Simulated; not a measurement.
## InP (F-43m): S_P, q = +1

One charge state (+1) of a substitutional impurity in InP (F-43m), run in a cell of 54 host atoms with 1 P taken out and 1 S put in.

Program: an electronic-structure code. Level of theory: plane-wave PAW DFT, r2SCAN; relaxation of all atoms of a supercell at fixed charge in a uniform background; PAW set soft_1. Results are calculated unless marked as measured.

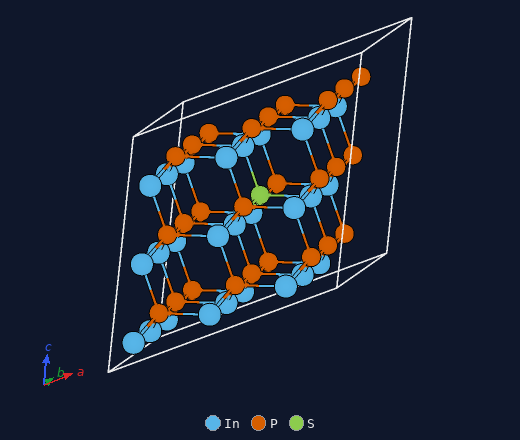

The cell as given, slightly off an axis (indium blue, phosphorus orange, sulfur green).

The cell holds 54 atoms: 27 In, 26 P and 1 S. Its edges and angles: a = 12.532 Å, b = 12.532 Å, c = 12.532 Å, α = 60.0°, β = 60.0°, γ = 60.0°. It derives from InP (space group F-43m). Nearest the centre at fractional (0.417, 0.417, 0.417): S28 at 0.00 Å, In27 at 2.56 Å, In29 at 2.56 Å, In33 at 2.56 Å, In45 at 2.56 Å, P30 at 4.18 Å, P32 at 4.18 Å, P12 at 4.18 Å. The cell carries charge +1.

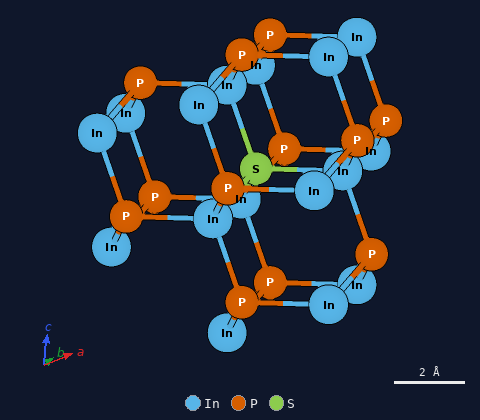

The atoms within 5 Å of the centre.

As a file:

```xyz
54
Lattice="0.0000 8.8613 8.8613 8.8613 0.0000 8.8613 8.8613 8.8613 0.0000" Properties=species:S:1:pos:R:3 pbc="T T T"
In    0.0000    0.0000    0.0000
P     1.4769    1.4769    1.4769
In    2.9538    2.9538    0.0000
P     4.4307    4.4307    1.4769
In    5.9076    5.9076    0.0000
P     7.3844    7.3844    1.4769
In    2.9538    0.0000    2.9538
P     4.4307    1.4769    4.4307
In    5.9076    2.9538    2.9538
P     7.3844    4.4307    4.4307
In    8.8613    5.9076    2.9538
P    10.3382    7.3844    4.4307
In    5.9076    0.0000    5.9076
P     7.3844    1.4769    7.3844
In    8.8613    2.9538    5.9076
P    10.3382    4.4307    7.3844
In   11.8151    5.9076    5.9076
P    13.2920    7.3844    7.3844
In    0.0000    2.9538    2.9538
P     1.4769    4.4307    4.4307
In    2.9538    5.9076    2.9538
P     4.4307    7.3844    4.4307
In    5.9076    8.8613    2.9538
P     7.3844   10.3382    4.4307
In    2.9538    2.9538    5.9076
P     4.4307    4.4307    7.3844
In    5.9076    5.9076    5.9076
S     7.3844    7.3844    7.3844
In    8.8613    8.8613    5.9076
P    10.3382   10.3382    7.3844
In    5.9076    2.9538    8.8613
P     7.3844    4.4307   10.3382
In    8.8613    5.9076    8.8613
P    10.3382    7.3844   10.3382
In   11.8151    8.8613    8.8613
P    13.2920   10.3382   10.3382
In    0.0000    5.9076    5.9076
P     1.4769    7.3844    7.3844
In    2.9538    8.8613    5.9076
P     4.4307   10.3382    7.3844
In    5.9076   11.8151    5.9076
P     7.3844   13.2920    7.3844
In    2.9538    5.9076    8.8613
P     4.4307    7.3844   10.3382
In    5.9076    8.8613    8.8613
P     7.3844   10.3382   10.3382
In    8.8613   11.8151    8.8613
P    10.3382   13.2920   10.3382
In    5.9076    5.9076   11.8151
P     7.3844    7.3844   13.2920
In    8.8613    8.8613   11.8151
P    10.3382   10.3382   13.2920
In   11.8151   11.8151   11.8151
P    13.2920   13.2920   13.2920
```

Known beforehand: the electronic dielectric constant, 11.88, and the static one, 14.87, computed on the host (DFPT, PBEsol, on the r2SCAN cell), and a cell off the functional's own equilibrium shifts the ionic part.

The cell's shortest repeat is 12.5 Å.

| Property | Result |
| --- | --- |
| charge | +1 |
| total moment | none, the run has no spin polarisation |
| energy gained in the first finished relaxation of this state as set up | 0.85 eV, from the randomly displaced start |
| largest displacement from the ideal sites | 0.10 Å |
| neighbours of S28 | In 2.65, In 2.65, In 2.65, In 2.65, P 4.18, P 4.18, P 4.18, P 4.18, P 4.18, P 4.18, P 4.18, P 4.18, P 4.18, P 4.18 Å |
| move of S28 off its site | 0.00 Å |

In words: At charge +1 the cell relaxes by 0.85 eV from its start (a figure that depends in part on that start) in its first finished relaxation; after the last one (r2SCAN) atoms stand up to 0.10 Å from the ideal sites. The energy fell by 0.848 eV from the randomly displaced start; against the sites as typed, In29 ends farthest off, by 0.10 Å, once the mean shift is taken out. The character of the states at the filling edge was not obtained, because no run with that analysis finished for this charge. What this leaves open: r2SCAN makes the gap too small and tends to spread out bound carriers; spin–orbit coupling, which can matter with heavy atoms, is left out.

What was the input of the first run?

One input that does so (others would too):

The input, qp1.relax/input.yaml:

```yaml
crystal:
  lattice:
    - [0.0, 2.95377763, 2.95377763]
    - [2.95377763, 0.0, 2.95377763]
    - [2.95377763, 2.95377763, 0.0]
  atoms:
    - { symbol: In, position: [0.0, 0.0, 0.0] }
    - { symbol: P, position: [0.25, 0.25, 0.25] }
  supercell: [3, 3, 3]
  defects: [{ substitution: { at: 27, symbol: S } }]
total_charge: 1
basis:
  ecutwfc: 500
  xc_grid: 2
hamiltonian:
  xc: r2scan
  pseudopotentials: { kind: paw, paw: { folder: soft_1 } }
kpoints:
  mp_grid: { grid: [2, 2, 2], shift: [0.5, 0.5, 0.5] }
scf:
  occupations: { method: fixed }
  max_iter: 100
output:
  forces: true
  charged_corrections:
    epsilon: 11.88
    static_epsilon: 14.87
    defect_position: [0.416667, 0.416667, 0.416667]
relax:
  f_tol: 0.02
  max_steps: 60
  random_displacement: { amplitude: 0.05, seed: 6091 }
checkpoint:
  write: "../qp1.relax.run"
  compress: false
  write_wavefunctions: false
  write_every: 100000
```

Command:

```bash
dft run input.yaml --threads 8 --pin off --max-ram 18841MiB --backend cpu --events-out ev --progress --plain --runs-dir out
```

Measured cost: 3.9 min on 8 threads of Arm Neoverse V2, shared host (relaxation of atoms, r2SCAN, In27P26S, 54 atoms, charge +1, k-mesh 2×2×2, cutoff 500 eV).

[Logs are printed without paths, hosts, clocks, repeated set-up lines and the standing remarks that a program may print on its own settings, such as how far it seeks lower states.]

[Hosts, paths, dates, database ids (printed as entryN), source tags and the programs' standing remarks are cut or masked in the printed files.]

[A defect's name tells the site on which it was built; relaxed atoms can leave that site.]

[For some hosts the program warned that the k-mesh of the response run may be too coarse for force constants and the static dielectric constant; such warnings are not shown here.]
